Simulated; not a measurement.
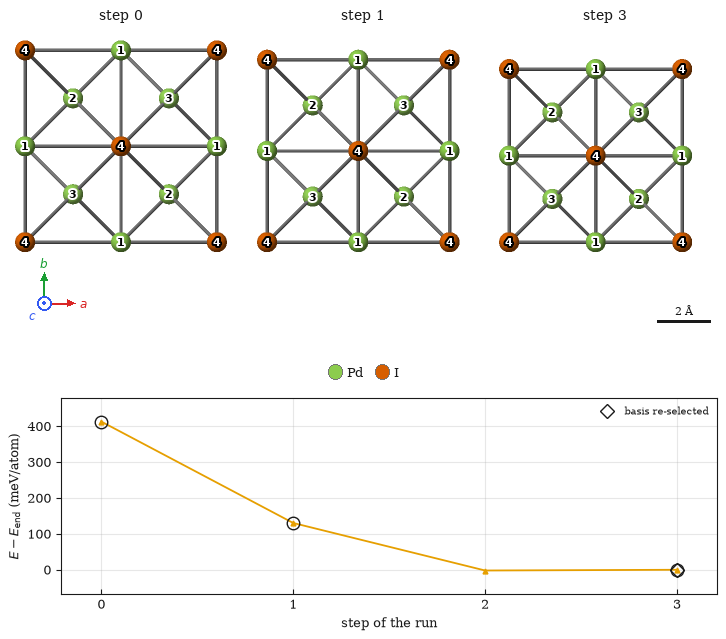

Frames of a relaxation of a crystal of Pd3I (built on the BiF3 (D0_3)_225 type) (coarse preliminary run), marked on the history of the run. Style: ball-and-stick. Shown: the conventional cell (4 times the calculation's cell), along the c axis. Lengths and directions refer to the drawn axes.

Case: BiF3 (D0_3) type (Fm-3m, No. 225).

These are results of DFT PBE, scalar-relativistic, plane waves, PAW, not measurements. Set-up: plane-wave cutoff 420 eV; k-point mesh 4 × 4 × 4; occupations gaussian; smearing width 0.1 eV; no spin polarisation; cell and atoms relaxed; force threshold 0.04 eV/Å; at most 70 steps.

Question: Describe the path.

Answer: Over 2 accepted moves (3 points after the start) the energy falls by 413 meV per atom. All forces vanish by symmetry, so only the cell relaxes. The pressure goes from −14.23 to −0.12 GPa. At 1 point the geometry stayed and the basis and grid were re-selected for the new cell (energy shift of 2.0 meV per atom at most each time). The atoms keep their places relative to the cell (all moves are under 0.005 Å). Cell: a = b = c 7.303 → 6.591 Å (−9.7 %). Volume −26.5 %. Near-neighbour distances that change, for instance: Pd1–I4 3.652 → 3.296 Å, Pd2–I4 3.162 → 2.854 Å. The space group stays Fm-3m (No. 225). Cost: 4.3 s on 1 thread of Intel(R) Xeon(R) 6975P-C (Granite Rapids) (shared host), peak memory 0.39 GiB. From step 0 to 1: volume −13.9 %, energy −283 meV per atom. From step 1 to 3: volume −14.6 %, energy −130 meV per atom.

```json
{"step": "0", "E − E(0), meV/atom": "0.00", "pressure, GPa": "-14.23", "volume, Å³/atom": "24.347", "note": ""}
{"step": "1", "E − E(0), meV/atom": "-282.65", "pressure, GPa": "-11.44", "volume, Å³/atom": "20.957", "note": ""}
{"step": "2", "E − E(0), meV/atom": "-415.07", "pressure, GPa": "-0.12", "volume, Å³/atom": "17.897", "note": ""}
{"step": "3", "E − E(0), meV/atom": "-413.05", "pressure, GPa": "-0.12", "volume, Å³/atom": "17.897", "note": "same geometry, new basis"}
```
